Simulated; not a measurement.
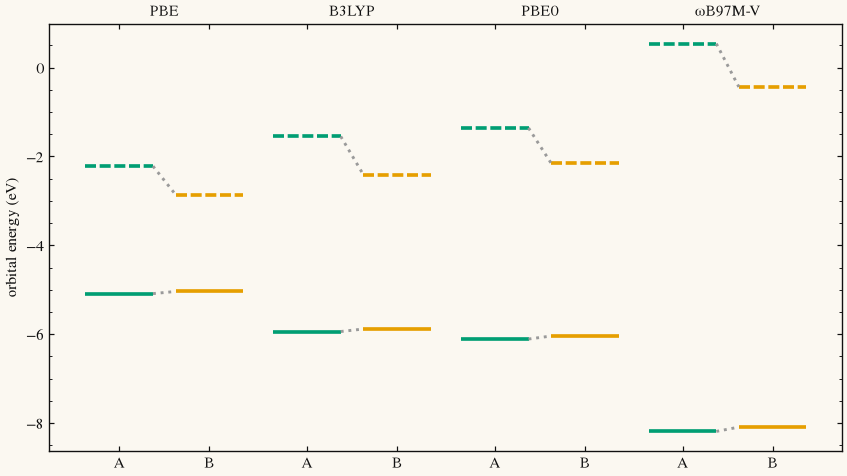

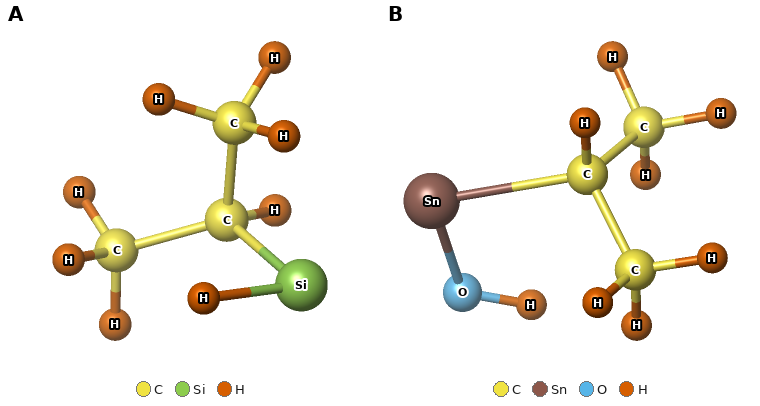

One change: A, C₃H₈Si (SMILES CC(C)[SiH]), becomes B, C₃H₈OSn (SMILES C[CH](C)[Sn][OH]). SiH on C is replaced by SnHO (bound through Sn). HOMO (solid) and LUMO (dashed) computed in def2-TZVPP at PBE0-D4/def2-TZVP geometries, both minima by their frequencies, gas phase. Empty levels above zero depend strongly on the basis.

Q: What does the change do to HOMO and LUMO?

A: PBE: the HOMO rises by 0.05 eV, the LUMO falls by 0.64 eV, and the separation goes from 2.87 to 2.18 eV. B3LYP: the HOMO rises by 0.06 eV, the LUMO falls by 0.86 eV, and the separation goes from 4.39 to 3.48 eV. PBE0: the HOMO rises by 0.07 eV, the LUMO falls by 0.79 eV, and the separation goes from 4.75 to 3.89 eV. ωB97M-V: the HOMO rises by 0.10 eV, the LUMO falls by 0.98 eV, and the separation goes from 8.73 to 7.66 eV.

Q: Do the functionals agree on the effect?

A: They agree on the direction for both levels; the HOMO shift lies between 0.05 and 0.10 eV and the LUMO shift between −0.98 and −0.64 eV, while the separations themselves differ by up to 5.9 eV between functionals.

Caveats: core potentials past krypton; spin-orbit coupling is left out, and with Sn it can shift these values; one conformer of each flexible molecule.
